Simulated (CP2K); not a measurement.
# BHOF2 (difluorohydroxyborane) at MPW1K/DZVP-MOLOPT-PBE0-GTH (core potential, admm exchange PBEX, admm type ADMMS, ngrids 4)

What is the vertical singlet–triplet gap of BHOF2 (difluorohydroxyborane) at MPW1K/DZVP-MOLOPT-PBE0-GTH (core potential, admm exchange PBEX, admm type ADMMS, ngrids 4)? 

The results are computed with CP2K 2026.2.

5 further runs of the same task are left out: 3 that didn't finish, 2 set aside as unsound or not needed.

**1. The structure to begin with**

BHOF2: 5 atoms, total charge 0, spin state singlet. SMILES: `OB(F)F`. Geometry: relaxed at PBE0-D4/def2-TZVP.

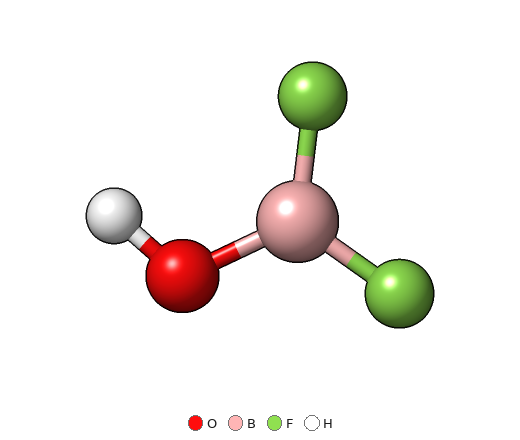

The structure, seen from a chosen angle (oxygen red, boron pink, fluorine green, hydrogen white).

**2. Energy and gradient at MPW1K/DZVP-MOLOPT-PBE0-GTH (core potential, admm exchange PBEX, admm type ADMMS, ngrids 4)**

run.inp reads:

```
&GLOBAL
  PROJECT run
  RUN_TYPE ENERGY_FORCE
  PRINT_LEVEL MEDIUM
&END GLOBAL

&FORCE_EVAL
  METHOD QS
  &DFT
    BASIS_SET_FILE_NAME BASIS_MOLOPT_UZH
    BASIS_SET_FILE_NAME BASIS_ADMM
    POTENTIAL_FILE_NAME POTENTIAL_UZH
    # Quickstep
    &QS
      METHOD GAPW_XC
      EPS_DEFAULT 1.0E-10
    &END QS
    # plane-wave cutoff in Ry
    &MGRID
      CUTOFF 280
      REL_CUTOFF 60
      NGRIDS 4
    &END MGRID
    # isolated system
    &POISSON
      PERIODIC NONE
      POISSON_SOLVER MULTIPOLE
    &END POISSON
    # self-consistent field
    &SCF
      SCF_GUESS ATOMIC
      EPS_SCF 1.0E-06
      MAX_SCF 150
      ADDED_MOS 3
      &DIAGONALIZATION
        ALGORITHM STANDARD
      &END DIAGONALIZATION
      &MIXING
        METHOD DIRECT_P_MIXING
        ALPHA 0.4
      &END MIXING
    &END SCF
    # functional
    &XC
      &XC_FUNCTIONAL
        &HYB_GGA_XC_MPW1K
        &END HYB_GGA_XC_MPW1K
      &END XC_FUNCTIONAL
      &HF
        FRACTION 0.428
        &SCREENING
          EPS_SCHWARZ 1.0E-09
        &END SCREENING
        &MEMORY
          MAX_MEMORY 1050
        &END MEMORY
      &END HF
    &END XC
    &AUXILIARY_DENSITY_MATRIX_METHOD
      ADMM_TYPE ADMMS
      EXCH_CORRECTION_FUNC PBEX
    &END AUXILIARY_DENSITY_MATRIX_METHOD
    # extra output
    &PRINT
      &MOMENTS
        PERIODIC F
        REFERENCE COM
        MAX_MOMENT 1
      &END MOMENTS
      &MO ON
        ENERGIES T
        OCCUPATION_NUMBERS T
        NDIGITS 6
        &EACH
          QS_SCF 0
        &END EACH
        ADD_LAST NUMERIC
      &END MO
      &HIRSHFELD OFF
      &END HIRSHFELD
    &END PRINT
  &END DFT
  &SUBSYS
    &CELL
      ABC 8.2 9.4 8.9
      PERIODIC NONE
    &END CELL
    &COORD
      O      0.038630     1.000750     0.174310
      B      0.105760    -0.342460     0.137210
      F      0.731030    -0.986880     1.100700
      F     -0.439530    -1.051930    -0.843330
      H     -0.435890     1.380520    -0.568880
    &END COORD
    &TOPOLOGY
      &CENTER_COORDINATES
      &END CENTER_COORDINATES
    &END TOPOLOGY
    &KIND O
      BASIS_SET ORB DZVP-MOLOPT-PBE0-GTH-q6
      BASIS_SET AUX_FIT cpFIT3
      POTENTIAL GTH-PBE0-q6
    &END KIND
    &KIND B
      BASIS_SET ORB DZVP-MOLOPT-PBE0-GTH-q3
      BASIS_SET AUX_FIT cpFIT3
      POTENTIAL GTH-PBE0-q3
    &END KIND
    &KIND F
      BASIS_SET ORB DZVP-MOLOPT-PBE0-GTH-q7
      BASIS_SET AUX_FIT cpFIT3
      POTENTIAL GTH-PBE0-q7
    &END KIND
    &KIND H
      BASIS_SET ORB DZVP-MOLOPT-PBE0-GTH-q1
      BASIS_SET AUX_FIT cpFIT3
      POTENTIAL GTH-PBE0-q1
    &END KIND
  &END SUBSYS
  # extra output
  &PRINT
    &FORCES ON
    &END FORCES
  &END PRINT
&END FORCE_EVAL
```

Run with:

```
OMP_NUM_THREADS=1 cp2k.psmp run.inp > run.out
```

The log of the run:

```text
CP2K| version string:                                       CP2K version 2026.2
[...]
 GLOBAL| Method name                                                        CP2K
[...]
 GLOBAL| Run type                                                   ENERGY_FORCE
[...]
 DFT| Spin restricted Kohn-Sham (RKS) calculation                            RKS
 DFT| Multiplicity                                                             1
[...]
 DFT| Charge                                                                   0
[...]
 FUNCTIONAL| HYB_GGA_XC_MPW1K:
[...]
 QS| Method:                                                             GAPW_XC
[...]
 QS| Density cutoff [a.u.]:                                                140.0
[...]
 QS| Relative density cutoff [a.u.]:                                        30.0
[...]
                             - Atoms:                                          5
[...]
                             - Spherical basis functions:                     57
[...]
 Number of electrons:                                                         24
[...]
     1 P_Mix/Diag. 0.40E+00    2.0     2.60453252       -65.5248793787 -6.55E+01
[...]
    16 DIIS/Diag.  0.10E-05    1.4     0.00000029       -68.0779132286 -2.98E-12
  *** SCF run converged in    16 steps ***
[...]
  Overlap energy of the core charge distribution:               0.00000110290455
  Self energy of the core charge distribution:               -180.08989739906391
  Core Hamiltonian energy:                                     51.13653307499087
  Hartree energy:                                              75.26750742825629
  Exchange-correlation energy:                                 -7.12926372086465
  Hartree-Fock Exchange energy:                                -5.74671921004958
[...]
  Dipole moment [Debye]
    X= -0.8922742E+00 Y=  0.1294929E+01 Z= -0.1329038E+01  Total=      2.0589645
  Decoupling Energy:                                               0.0002021139
 ENERGY| Total FORCE_EVAL ( QS ) energy [hartree]            -68.077913228647134
 FORCES| Atomic forces [hartree/bohr]
 FORCES|   Atom     x               y               z               |f|
 FORCES|      1 -5.61810375E-03 -8.50765615E-03 -9.91810148E-03   1.42236437E-02
 FORCES|      2  1.16509652E-03  8.00845106E-03  2.75728914E-03   8.54958371E-03
 FORCES|      3 -2.86361758E-03  1.34016060E-02 -1.86915225E-02   2.31770654E-02
 FORCES|      4  2.65929337E-03 -1.84377785E-03  1.88658497E-02   1.91413595E-02
 FORCES|      5  4.47909219E-03 -3.67116187E-03  6.99807012E-03   9.08364914E-03
 FORCES| Sum    -1.78239259E-04  7.38746116E-03  1.15850411E-05
 FORCES| Total atomic force                                       7.38962014E-03
[...]
```

Run time: 26 s. Hardware: 1 thread of Arm Neoverse V2, shared host; peak memory 0.51 GiB.

**3. The triplet, same level**

molecule.inp reads:

```
&GLOBAL
  PROJECT molecule
  RUN_TYPE ENERGY_FORCE
  PRINT_LEVEL MEDIUM
&END GLOBAL

&FORCE_EVAL
  METHOD QUICKSTEP
  &DFT
    BASIS_SET_FILE_NAME BASIS_MOLOPT_UZH
    BASIS_SET_FILE_NAME BASIS_ADMM
    POTENTIAL_FILE_NAME POTENTIAL_UZH
    MULTIPLICITY 3
    UKS T
    &QS
      METHOD GAPW_XC
      EPS_DEFAULT 1.0E-10
    &END QS
    &MGRID
      CUTOFF 280
      REL_CUTOFF 60
      NGRIDS 4
    &END MGRID
    &POISSON
      PERIODIC NONE
      POISSON_SOLVER MULTIPOLE
    &END POISSON
    &SCF
      SCF_GUESS ATOMIC
      EPS_SCF 1.0E-06
      MAX_SCF 60
      ADDED_MOS 3
      &DIAGONALIZATION
        ALGORITHM STANDARD
      &END DIAGONALIZATION
      &MIXING
        METHOD DIRECT_P_MIXING
        ALPHA 0.4
      &END MIXING
    &END SCF
    &XC
      &XC_FUNCTIONAL
        &HYB_GGA_XC_MPW1K
        &END HYB_GGA_XC_MPW1K
      &END XC_FUNCTIONAL
      &HF
        FRACTION 0.428
        &SCREENING
          EPS_SCHWARZ 1.0E-09
        &END SCREENING
        &MEMORY
          MAX_MEMORY 1050
        &END MEMORY
      &END HF
    &END XC
    &AUXILIARY_DENSITY_MATRIX_METHOD
      ADMM_TYPE ADMMS
      EXCH_CORRECTION_FUNC PBEX
    &END AUXILIARY_DENSITY_MATRIX_METHOD
    &PRINT
      &MOMENTS
        PERIODIC F
        REFERENCE COM
        MAX_MOMENT 1
      &END MOMENTS
      &MO ON
        ENERGIES T
        OCCUPATION_NUMBERS T
        NDIGITS 6
        &EACH
          QS_SCF 0
        &END EACH
        ADD_LAST NUMERIC
      &END MO
      &HIRSHFELD OFF
      &END HIRSHFELD
    &END PRINT
  &END DFT
  &SUBSYS
    &CELL
      ABC 8.2 9.4 8.9
      PERIODIC NONE
    &END CELL
    &COORD
      O      0.038630     1.000750     0.174310
      B      0.105760    -0.342460     0.137210
      F      0.731030    -0.986880     1.100700
      F     -0.439530    -1.051930    -0.843330
      H     -0.435890     1.380520    -0.568880
    &END COORD
    &TOPOLOGY
      &CENTER_COORDINATES
      &END CENTER_COORDINATES
    &END TOPOLOGY
    &KIND O
      BASIS_SET ORB DZVP-MOLOPT-PBE0-GTH-q6
      BASIS_SET AUX_FIT cpFIT3
      POTENTIAL GTH-PBE0-q6
    &END KIND
    &KIND B
      BASIS_SET ORB DZVP-MOLOPT-PBE0-GTH-q3
      BASIS_SET AUX_FIT cpFIT3
      POTENTIAL GTH-PBE0-q3
    &END KIND
    &KIND F
      BASIS_SET ORB DZVP-MOLOPT-PBE0-GTH-q7
      BASIS_SET AUX_FIT cpFIT3
      POTENTIAL GTH-PBE0-q7
    &END KIND
    &KIND H
      BASIS_SET ORB DZVP-MOLOPT-PBE0-GTH-q1
      BASIS_SET AUX_FIT cpFIT3
      POTENTIAL GTH-PBE0-q1
    &END KIND
  &END SUBSYS
  &PRINT
    &FORCES ON
    &END FORCES
  &END PRINT
&END FORCE_EVAL
```

Run with:

```
OMP_NUM_THREADS=1 cp2k.psmp molecule.inp > molecule.out
```

The log of the run:

```text
CP2K| version string:                                       CP2K version 2026.2
[...]
 GLOBAL| Method name                                                        CP2K
[...]
 GLOBAL| Run type                                                   ENERGY_FORCE
[...]
 DFT| Spin unrestricted (spin-polarized) Kohn-Sham calculation               UKS
 DFT| Multiplicity                                                             3
[...]
 DFT| Charge                                                                   0
[...]
 FUNCTIONAL| HYB_GGA_XC_MPW1K:
[...]
 QS| Method:                                                             GAPW_XC
[...]
 QS| Density cutoff [a.u.]:                                                140.0
[...]
 QS| Relative density cutoff [a.u.]:                                        30.0
[...]
                             - Atoms:                                          5
[...]
                             - Spherical basis functions:                     57
[...]
 Number of electrons:                                                         13
[...]
     1 P_Mix/Diag. 0.40E+00    3.8     1.24486605       -65.3278931218 -6.53E+01
[...]
    52 DIIS/Diag.  0.25E-06    3.3     0.00000067       -67.7232905770 -5.83E-13
  *** SCF run converged in    52 steps ***
[...]
  Overlap energy of the core charge distribution:               0.00000110290455
  Self energy of the core charge distribution:               -180.08989739906391
  Core Hamiltonian energy:                                     51.46585651521261
  Hartree energy:                                              75.27115667284043
  Exchange-correlation energy:                                 -7.10851370604223
  Hartree-Fock Exchange energy:                                -5.74105145671095
[...]
  Ideal and single determinant S**2 :                    2.000000       2.006992
[...]
  Dipole moment [Debye]
    X= -0.1221430E+01 Y=  0.5304680E+01 Z= -0.1374382E+01  Total=      5.6143076
  Decoupling Energy:                                               0.0015866635
 ENERGY| Total FORCE_EVAL ( QS ) energy [hartree]            -67.723290577009394
 FORCES| Atomic forces [hartree/bohr]
 FORCES|   Atom     x               y               z               |f|
 FORCES|      1 -4.66952520E-03  1.52973066E-01  1.04998338E-02   1.53404074E-01
 FORCES|      2  9.07732929E-03 -1.33747619E-01 -3.58430063E-03   1.34103209E-01
 FORCES|      3  2.96471672E-02  9.03106331E-04  3.47535505E-02   4.56900361E-02
 FORCES|      4 -2.91197538E-02 -1.56635902E-02 -3.37884865E-02   4.72754686E-02
 FORCES|      5 -5.13728829E-03  2.59602955E-03 -8.06048085E-03   9.90466818E-03
 FORCES| Sum    -2.02070777E-04  7.06099234E-03 -1.79883642E-04
 FORCES| Total atomic force                                       7.06617319E-03
[...]
```

Wall time 2.9 min (1 thread of Arm Neoverse V2, shared host); peak memory 0.65 GiB.

**4. What came out**

Level: MPW1K/DZVP-MOLOPT-PBE0-GTH (core potential, admm exchange PBEX, admm type ADMMS, ngrids 4).

| quantity | value |
| --- | --- |
| singlet: total energy | -68.07791 Eh |
| singlet: dipole moment | 2.06 D |
| singlet: HOMO energy | -12.30 eV |
| singlet: LUMO energy | 2.10 eV |
| singlet: HOMO–LUMO gap | 14.40 eV |
| triplet: total energy | -67.72329 Eh |
| triplet: dipole moment | 5.61 D |
| triplet: HOMO energy (highest over α and β) | -2.42 eV |
| triplet: ⟨S²⟩ | 2.007 |
| triplet: largest force on an atom | 7.888 eV/Å |
| vertical energy of the triplet above the singlet | 9.650 eV |

In words: At this shape the triplet lies 9.65 eV (931 kJ/mol) above the singlet.
